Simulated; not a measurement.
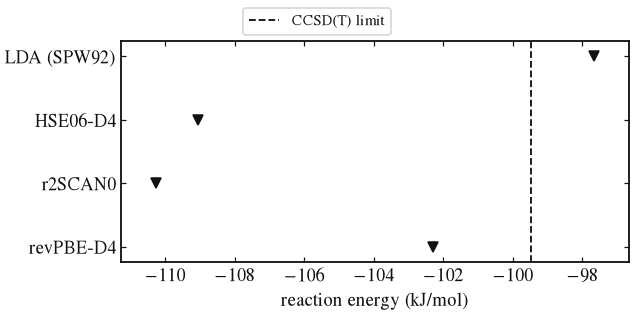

Electronic reaction energy of CH₄Cl₂InN (C[NH][In]([Cl])[Cl]) + H₂Se ([SeH2]) → InHSeCl₂ ([Cl][In]([Cl])[SeH]) + CH₅N (CN) (SMILES in brackets) at several levels (functionals in def2-TZVPP unless a basis is named), isolated molecules at PBE0-D4 triple-zeta geometries, minima by their frequencies, no zero-point or thermal terms. The line is frozen-core CCSD(T) at the basis limit (MP2 extrapolated from triple and quadruple zeta, plus CCSD(T) less MP2 in a smaller set). No dispersion term is added to r2SCAN0. Core potentials past Kr.

**What range do the values span, the line included?**

From −110.3 kJ/mol (r2SCAN0) to −97.7 kJ/mol (LDA (SPW92)).

**What do zero-point energy and temperature add?**

Zero-point change 13.4 kJ/mol; at 298.15 K and 1 bar the CCSD(T) limit plus thermal terms gives an enthalpy of reaction of −88.0 and a free energy of −88.9 kJ/mol (harmonic PBE0-D4 modes, ideal gas).

Caveats: no scalar relativity up to krypton; outer-core shells are correlated without core-valence functions, which makes the correlated values less sure; spin-orbit coupling is left out, and with In it can shift these values; one conformer of each flexible molecule.
